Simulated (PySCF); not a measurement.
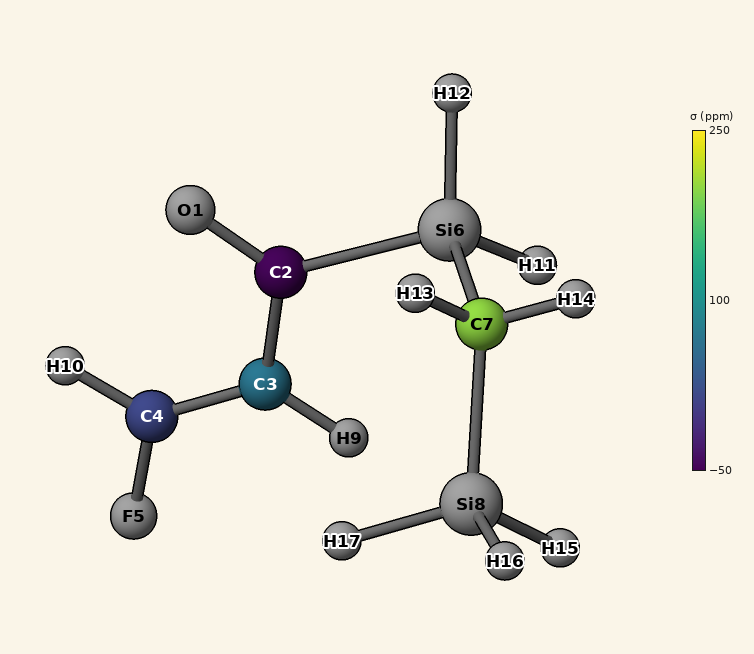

Atoms are coloured by their isotropic NMR shieldings (C only, the others grey). Computed geometry: GFN2-xTB optimisation. No frequency run is at hand to confirm it as a minimum. Level of theory: GIAO PBE0/pcSseg-1 NMR shielding, non-relativistic, gas phase (PySCF 2.14.0).

Give the isotropic NMR shieldings of the C atoms atom by atom.

| atom | σ (ppm) |
| --- | --- |
| C2 | −45.6 |
| C3 | 67.1 |
| C4 | 14.9 |
| C7 | 200.7 |

The geometry is semi-empirical. Around Si such bond lengths and angles can be off by a tenth of an ångström or more and by several degrees, and values that hang on the shape move with them.

Time and hardware: the PBE0/pcSseg-1 NMR shielding run behind this needed 92 s of wall time on one thread of Intel Xeon at 2.5 GHz. Shared host.
